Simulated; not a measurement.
## A correction line for B3LYP-D4/def2-TZVPP: atomisation energy

The atomisation energy (no zero-point term) in kJ/mol of 8 molecular compounds of Al: x at B3LYP-D4/def2-TZVPP, y at CCSD(T)/CBS estimate. Shapes, held fixed at every level: PBE0-D4/def2-TZVP. Flexible molecules stand in one conformer, not always the lowest. Programs: an electronic-structure code.

```
                                                                     molecule  x (kJ/mol)  y (kJ/mol)
                                                                   AlH(NH2)Cl        1900        1913
                                                                Al(CH3)(SH)Cl        2707           ?
                                         AlCNOF2 (SMILES O=C=[N][Al]([F])[F])        2965        2975
                                           CH3AlF2S (SMILES C[S][Al]([F])[F])        3079        3121
                                         CH5AlO2S (SMILES C[O][Al]([OH])[SH])        3712        3748
                                      C2H6AlClO (SMILES C[CH2][Al]([OH])[Cl])        4149        4178
                                      C2H9AlOSi (SMILES C[CH2][AlH][O][SiH3])        5006        5023
AlSi6N3H18 (SMILES [SiH3][N]([SiH3])[Al]([N]([SiH3])[SiH3])[N]([SiH3])[SiH3])        9111        9114
```

Problem. Fit y = c + s·x to the known rows and predict y for Al(CH3)(SH)Cl.

Solution. 
1. Means of the 7 rows: x = 4274.57, y = 4296.0.
2. Σ(Δx)² = 33041242, Σ(Δx·Δy) = 32950112, so the slope is 32950112/33041242 = 0.99724.
3. Intercept: 4296.0 − (0.99724) × 4274.57 = 33.2. The largest residual of the fit is 17.
4. Al(CH3)(SH)Cl: 33.2 + 0.99724 × 2707 = 2733 kJ/mol.

CCSD(T)/CBS estimate gives 2734 kJ/mol, so the prediction is off by -1 kJ/mol, within the largest residual. Uncorrected, B3LYP-D4/def2-TZVPP misses Al(CH3)(SH)Cl by -27 kJ/mol, and the other rows by 21 on average. The line removes about 95 % of this miss, partly by chance. Left out in turn, the other rows are missed by 17 kJ/mol on average, hardly better than no correction. The CBS estimate extrapolates MP2 from def2-TZVPP and def2-QZVPP and adds CCSD(T) − MP2 in the triple-zeta set, cores frozen.

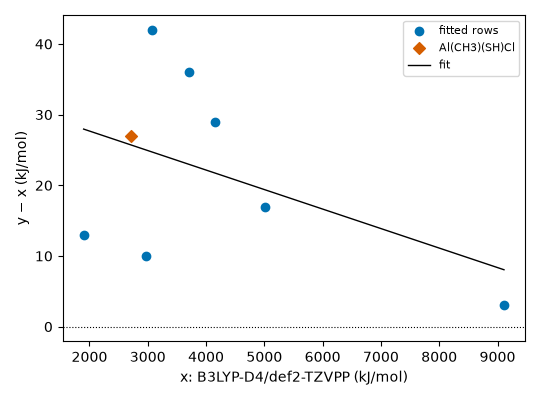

The correction y − x against x, with the fitted line and the withheld molecule.

Cost: 24 timed runs behind this (inputs of 6 to 28 atoms) took 3.3 s to 8.8 min of wall time each (median 16 s), on 2 to 4 threads of various AMD EPYC and Arm Neoverse processors (where recorded), plus one NVIDIA H100 GPU for 5 of the runs. Among them: B3LYP-D4/def2-TZVPP single point (8 runs), 3.3 to 11 s each on 2 to 4 threads, plus one NVIDIA H100 GPU for one of the runs; CCSD(T)/def2-TZVPP single point (8 runs), 6 s to 8.8 min each on 2 to 4 threads, plus one NVIDIA H100 GPU for 2 of the runs. The times give a sense of scale, and aren't a controlled comparison. Some hosts and some GPUs were shared, and the program was a development build.
